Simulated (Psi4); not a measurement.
**Run report: BH2O, geometry relaxation (part 1 of 4)**

The run: geometry relaxation of BH2O, multiplicity 2, SMILES [BH]O. Method and program: B3LYP/def2-SVPD, UKS (Psi4 1.11).

The geometry comes from this level: PBE0-D4/def2-TZVP.

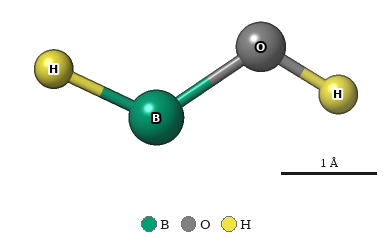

Fig. 1: The input geometry (ball-and-stick view, seen at a tilt). Bond lengths as drawn: B–H 1.20 Å, B–O 1.33 Å and H–O 0.96 Å.

Input (bh2o.dat)
```
memory 1600 MB

molecule molecule1 {
  0 2
  B     -0.006100    -0.485500     0.388300
  O      0.119700     0.544500    -0.448600
  H     -1.064200    -1.032400     0.540300
  H      1.006100     0.913200    -0.500300
  units angstrom
  symmetry c1
}

set {
  basis     def2-SVPD
  reference uks
}

optimize('b3lyp')
```

Run on 1 thread of Intel Xeon (Granite Rapids), 64 GiB of memory available, shared host.

Run as:
```bash
psi4 -n 1 bh2o.dat bh2o.out
```

Output
```
Psi4 1.11 release

gradient() will perform analytic gradient computation.

   => Loading Basis Set <=

    Name: DEF2-SVPD
    Role: ORBITAL
    Keyword: BASIS

         ---------------------------------------------------------
                                   SCF
                              UKS Reference
                        1 Threads,   1525 MiB Core
         ---------------------------------------------------------

  ==> Geometry <==

    Molecular point group: c1
    Full point group: C1

    Geometry (in Angstrom), charge = 0, multiplicity = 2:

       Center              X                  Y                   Z               Mass
    ------------   -----------------  -----------------  -----------------  -----------------
         B           -0.067743276837    -0.597288250923     0.486856348510    11.009305360000
         O            0.058056723163     0.432711749077    -0.350043651490    15.994914619570
         H           -1.125843276837    -1.144188250923     0.638856348510     1.007825032230
         H            0.944456723163     0.801411749077    -0.401743651490     1.007825032230

  Running in c1 symmetry.

  Rotational constants: A =     11.74720  B =      1.13303  C =      1.03336 [cm^-1]
  Rotational constants: A = 352172.12257  B =  33967.32469  C =  30979.33908 [MHz]
  Nuclear repulsion =   25.941696431051930

  Charge       = 0
  Multiplicity = 2
  Electrons    = 15
  Nalpha       = 8
  Nbeta        = 7

  ==> Algorithm <==

  SCF Algorithm Type is DF.
  DIIS enabled.
  MOM disabled.
  Fractional occupation disabled.
  Guess Type is SAD.
  Energy threshold   = 1.00e-08
  Density threshold  = 1.00e-08
  Integral threshold = 1.00e-12

  ==> Primary Basis <==

  Basis Set: DEF2-SVPD
    Blend: DEF2-SVPD
    Number of shells: 25
    Number of basis functions: 59
    Number of Cartesian functions: 63
    Spherical Harmonics?: true
    Max angular momentum: 2

  ==> DFT Potential <==

   => LibXC <=

    Version 7.1.2

   => Composite Functional: B3LYP <=

    B3LYP Hyb-GGA Exchange-Correlation Functional

    Deriv               =              1
    GGA                 =           TRUE
    Meta                =          FALSE

    Exchange Hybrid     =           TRUE
    MP2 Hybrid          =          FALSE

   => Exchange Functionals <=

    0.0800   Slater exchange
    0.7200         Becke 88

   => Exact (HF) Exchange <=

    0.2000               HF

   => Correlation Functionals <=

    0.1900   Vosko, Wilk & Nusair (VWN5_RPA)
    0.8100   Lee, Yang & Parr

   => LibXC Density Thresholds  <==

    XC_HYB_GGA_XC_B3LYP:  1.00E-15

   => Molecular Quadrature <=

    Radial Scheme          =       TREUTLER
    Pruning Scheme         =           NONE
    Nuclear Scheme         =       TREUTLER

    Blocking Scheme        =         OCTREE
    BS radius alpha        =              1
    Pruning alpha          =              1
    Radial Points          =             75
    Spherical Points       =            302
    Total Points           =          88376
    Total Blocks           =            715
    Max Points             =            256
    Max Functions          =             59
    Weights Tolerance      =       1.00E-15

   => Loading Basis Set <=

    Name: (DEF2-SVPD AUX)
    Role: JKFIT
    Keyword: DF_BASIS_SCF

  ==> Integral Setup <==

  DFHelper Memory: AOs need 0.006 GiB; user supplied 0.971 GiB.
  SCF_SUBTYPE=INCORE selected. In-core MEM_DF algorithm will be used.
  Using in-core AOs.

  ==> MemDFJK: Density-Fitted J/K Matrices <==

    J tasked:                   Yes
    K tasked:                   Yes
    wK tasked:                   No
    Memory [MiB]:               994
    Algorithm:                 Core
    Schwarz Cutoff:           1E-12
    Mask sparsity (%):       0.0000
    Fitting Condition:        1E-10

   => Auxiliary Basis Set <=

  Basis Set: (DEF2-SVPD AUX)
    Blend: DEF2-UNIVERSAL-JKFIT
    Number of shells: 62
    Number of basis functions: 188
    Number of Cartesian functions: 222
    Spherical Harmonics?: true
    Max angular momentum: 4

  Cached 100.0% of DFT collocation blocks in 0.147 [GiB].

  Minimum eigenvalue in the overlap matrix is 7.6063355452E-04.
  Reciprocal condition number of the overlap matrix is 1.2427386758E-04.
    Using symmetric orthogonalization.

  ==> Pre-Iterations <==

  SCF Guess: Superposition of Atomic Densities via on-the-fly atomic UHF (no occupation information).

   -------------------------
    Irrep   Nso     Nmo
   -------------------------
     A         59      59
   -------------------------
    Total      59      59
   -------------------------

  ==> Iterations <==

                           Total Energy        Delta E     RMS |[F,P]|

   @DF-UKS iter SAD:  -100.69268455614116   -1.00693e+02   0.00000e+00
   @DF-UKS iter   1:  -101.01402196338044   -3.21337e-01   1.07197e-02 ADIIS/DIIS
   @DF-UKS iter   2:  -100.64612922388734    3.67893e-01   1.93297e-02 ADIIS/DIIS
   @DF-UKS iter   3:  -101.16871838386152   -5.22589e-01   1.37358e-03 ADIIS/DIIS
   @DF-UKS iter   4:  -101.17255667224028   -3.83829e-03   4.05022e-04 ADIIS/DIIS
   @DF-UKS iter   5:  -101.17289302956577   -3.36357e-04   4.13290e-05 DIIS
   @DF-UKS iter   6:  -101.17289667604594   -3.64648e-06   4.93756e-06 DIIS
   @DF-UKS iter   7:  -101.17289678692987   -1.10884e-07   1.61227e-06 DIIS
   @DF-UKS iter   8:  -101.17289679600138   -9.07151e-09   5.05789e-07 DIIS
   @DF-UKS iter   9:  -101.17289679689362   -8.92243e-10   1.24935e-07 DIIS
   @DF-UKS iter  10:  -101.17289679695924   -6.56115e-11   2.58632e-08 DIIS
   @DF-UKS iter  11:  -101.17289679696226   -3.02691e-12   5.35727e-09 DIIS
  Energy and wave function converged.

  ==> Post-Iterations <==

   Electrons on quadrature grid:
      Nalpha   =    8.0000001487 ; deviation = 1.487e-07
      Nbeta    =    7.0000000663 ; deviation = 6.630e-08
      Ntotal   =   15.0000002150 ; deviation = 2.150e-07

   @Spin Contamination Metric:   1.661636855E-03
   @S^2 Expected:                7.500000000E-01
   @S^2 Observed:                7.516616369E-01
   @S   Expected:                5.000000000E-01
   @S   Observed:                5.000000000E-01

    Orbital Energies [Eh]
    ---------------------

    Alpha Occupied:

       1A    -19.193081     2A     -6.806340     3A     -1.054079
       4A     -0.602707     5A     -0.448688     6A     -0.420322
       7A     -0.401393     8A     -0.198931

    Alpha Virtual:

       9A     -0.032342    10A     -0.000784    11A      0.047127
      12A      0.088544    13A      0.100867    14A      0.106343
      15A      0.121627    16A      0.138904    17A      0.151292
      18A      0.183901    19A      0.197260    20A      0.237431
      21A      0.272080    22A      0.281744    23A      0.309781
      24A      0.313296    25A      0.353077    26A      0.364168
      27A      0.382702    28A      0.412116    29A      0.416339
      30A      0.483164    31A      0.498429    32A      0.531390
      33A      0.539735    34A      0.572445    35A      0.642331
      36A      0.658438    37A      0.822726    38A      0.978519
      39A      1.014064    40A      1.123491    41A      1.165463
      42A      1.221518    43A      1.303112    44A      1.403787
      45A      1.438610    46A      1.584028    47A      1.648115
      48A      1.749274    49A      1.764754    50A      1.919900
      51A      1.923843    52A      2.055813    53A      2.291151
      54A      2.539243    55A      2.889703    56A      2.993584
      57A      3.124976    58A      3.368776    59A      3.822844

    Beta Occupied:

       1A    -19.191377     2A     -6.795676     3A     -1.049318
       4A     -0.597190     5A     -0.430476     6A     -0.400653
       7A     -0.400038

    Beta Virtual:

       8A     -0.060648     9A     -0.014034    10A      0.004078
      11A      0.050027    12A      0.093827    13A      0.101930
      14A      0.109381    15A      0.133235    16A      0.145475
      17A      0.161439    18A      0.188986    19A      0.199739
      20A      0.240096    21A      0.277845    22A      0.282520
      23A      0.318239    24A      0.323426    25A      0.362386
      26A      0.375063    27A      0.387777    28A      0.419781
      29A      0.422318    30A      0.499814    31A      0.511853
      32A      0.534469    33A      0.541300    34A      0.585357
      35A      0.647176    36A      0.669835    37A      0.833711
      38A      0.987439    39A      1.026686    40A      1.130465
      41A      1.201631    42A      1.247541    43A      1.328336
      44A      1.420300    45A      1.451521    46A      1.598452
      47A      1.655955    48A      1.751845    49A      1.784277
      50A      1.930820    51A      1.934000    52A      2.073575
      53A      2.295978    54A      2.555050    55A      2.895247
      56A      2.994267    57A      3.137375    58A      3.373889
      59A      3.827228

    Final Occupation by Irrep:
              A
    DOCC [     7 ]
    SOCC [     1 ]
    NA   [     8 ]
    NB   [     7 ]

  @DF-UKS Final Energy:  -101.17289679696226

   => Energetics <=

    Nuclear Repulsion Energy =             25.9416964310519305
    One-Electron Energy =                -188.4767851250733770
    Two-Electron Energy =                  72.1559167918315438
    DFT Exchange-Correlation Energy =     -10.7937248947723567
    Empirical Dispersion Energy =           0.0000000000000000
    VV10 Nonlocal Energy =                  0.0000000000000000
    Total Energy =                       -101.1728967969622630

  UHF NO Occupations:
  HONO-2 :    6  A 1.9997694
  HONO-1 :    7  A 1.9994831
  HONO-0 :    8  A 1.0000000
  LUNO+0 :    9  A 0.0005169
  LUNO+1 :   10  A 0.0002306
  LUNO+2 :   11  A 0.0000590
  LUNO+3 :   12  A 0.0000216

Computation Completed

Properties will be evaluated at   0.000000,   0.000000,   0.000000 [a0]

Properties computed using the SCF density matrix

 Multipole Moments:

 ------------------------------------------------------------------------------------
     Multipole            Electronic (a.u.)      Nuclear  (a.u.)        Total (a.u.)
 ------------------------------------------------------------------------------------

 L = 1.  Multiply by 2.5417464519 to convert [e a0] to [Debye]
 Dipole X            :          0.5229703           -0.1051617            0.4178086
 Dipole Y            :          0.0655805            0.2503438            0.3159243
 Dipole Z            :          0.0986949           -0.2436892           -0.1449943
 Magnitude           :                                                    0.5435030

 ------------------------------------------------------------------------------------

	total time  =          3 seconds =       0.05 minutes

         ------------------------------------------------------------
                                   SCF GRAD
         ------------------------------------------------------------

  ==> Geometry <==

    Molecular point group: c1
    Full point group: C1

    Geometry (in Angstrom), charge = 0, multiplicity = 2:

       Center              X                  Y                   Z               Mass
    ------------   -----------------  -----------------  -----------------  -----------------
         B           -0.067743276837    -0.597288250923     0.486856348510    11.009305360000
         O            0.058056723163     0.432711749077    -0.350043651490    15.994914619570
         H           -1.125843276837    -1.144188250923     0.638856348510     1.007825032230
         H            0.944456723163     0.801411749077    -0.401743651490     1.007825032230

  Nuclear repulsion =   25.941696431051930

  ==> Basis Set <==

  Basis Set: DEF2-SVPD
    Blend: DEF2-SVPD
    Number of shells: 25
    Number of basis functions: 59
    Number of Cartesian functions: 63
    Spherical Harmonics?: true
    Max angular momentum: 2

  ==> DFJKGrad: Density-Fitted SCF Gradients <==

    Gradient:                    1
    J tasked:                  Yes
    K tasked:                  Yes
    wK tasked:                  No
    Integrals threads:           1
    Memory [MiB]:             1144
    Schwarz Cutoff:          1E-12
    Fitting Condition:       1E-10

   => Auxiliary Basis Set <=

  Basis Set: (DEF2-SVPD AUX)
    Blend: DEF2-UNIVERSAL-JKFIT
    Number of shells: 62
    Number of basis functions: 188
    Number of Cartesian functions: 222
    Spherical Harmonics?: true
    Max angular momentum: 4

   => Molecular Quadrature <=

    Radial Scheme          =       TREUTLER
    Pruning Scheme         =           NONE
    Nuclear Scheme         =       TREUTLER

    Blocking Scheme        =         OCTREE
    BS radius alpha        =              1
    Pruning alpha          =              1
    Radial Points          =             75
    Spherical Points       =            302
    Total Points           =          88376
    Total Blocks           =            715
    Max Points             =            256
    Max Functions          =             59
    Weights Tolerance      =       1.00E-15

  -Total Gradient:
     Atom            X                  Y                   Z
    ------   -----------------  -----------------  -----------------
       1       -0.000287575209     0.001610390342    -0.001446058691
       2        0.001129417243    -0.000738200898     0.000964304959
       3        0.002408630453     0.001813934123    -0.000833879744
       4       -0.003273400729    -0.002658377898     0.001285312393

	total time  =          1 seconds =       0.02 minutes

    			-----------------------------------------

    			 OPTKING 3.0: for geometry optimizations

    			        with contributions from

    			-----------------------------------------

	                            ===> Fragment 1 <==

	 Z (Atomic Numbers)          Masses                          Geom
	       5.000000            11.009305         -0.12801624 -1.12871121  0.92002516
	       8.000000            15.994915          0.10971131  0.81770670 -0.66148663
	       1.000000             1.007825         -2.12753545 -2.16220243  1.20726353
	       1.000000             1.007825          1.78476454  1.51444872 -0.75918547

	 - Coordinate -           - BOHR/RAD -       - ANG/DEG -
	 R(1,2)           =         2.519174           1.333089
	 R(1,3)           =         2.269072           1.200741
	 R(2,4)           =         1.816810           0.961414
	 B(1,2,4)         =         2.001015         114.649721
	 B(2,1,3)         =         2.111270         120.966841
	 D(3,1,2,4)       =        -3.141362        -179.986794

	        --- Internal Coordinate Step in ANG or DEG, aJ/ANG or AJ/DEG ---
	-------------------------------------------------------------------------------
	           Coordinate      Previous         Force          Change          New
	           ----------      --------        ------          ------        ------
	               R(1,2)       1.33309        0.03512        0.00384       1.33693
	               R(1,3)       1.20074        0.02515        0.00656       1.20730
	               R(2,4)       0.96141        0.03379        0.00393       0.96535
	             B(1,2,4)     114.64972        0.00022        1.05316     115.70288
	             B(2,1,3)     120.96684        0.00012        0.54561     121.51245
	           D(3,1,2,4)    -179.98679       -0.00000       -0.01707    -180.00386
	-------------------------------------------------------------------------------

	                                 ==> Convergence Check <==

	Measures of convergence in internal coordinates in au.

	Criteria marked as inactive (o), active & met (*), and active & unmet ( ).

	----------------------------------------------------------------------------------------------~
	   Step    Total Energy     Delta E     Max Force     RMS Force      Max Disp      RMS Disp   ~
	----------------------------------------------------------------------------------------------~
	  Convergence Criteria     1.00e-06 *    3.00e-04 *             o    1.20e-03 *             o~
	----------------------------------------------------------------------------------------------~
	     1    -101.17289680   -1.01e+02      4.26e-03      3.04e-03 o    1.84e-02      1.07e-02 o  ~
	----------------------------------------------------------------------------------------------

Next Geometry in Ang
	Fragment 1 (Ang)

	    B  -0.0712429611  -0.6001049870   0.4881194541
	    O   0.0637919832   0.4334524842  -0.3490746668
	    H  -1.1337913200  -1.1519404916   0.6431776995
	    H   0.9501691905   0.8112399907  -0.4082970927

    Structure for next step:
    Molecular point group: c1
    Full point group: C1

    Geometry (in Angstrom), charge = 0, multiplicity = 2:
```

Run time: the Psi4 run behind this (4 atoms in its input) needed 12 s of wall time on one thread of Intel Xeon 6975P-C (Granite Rapids). The machine was shared with other jobs.
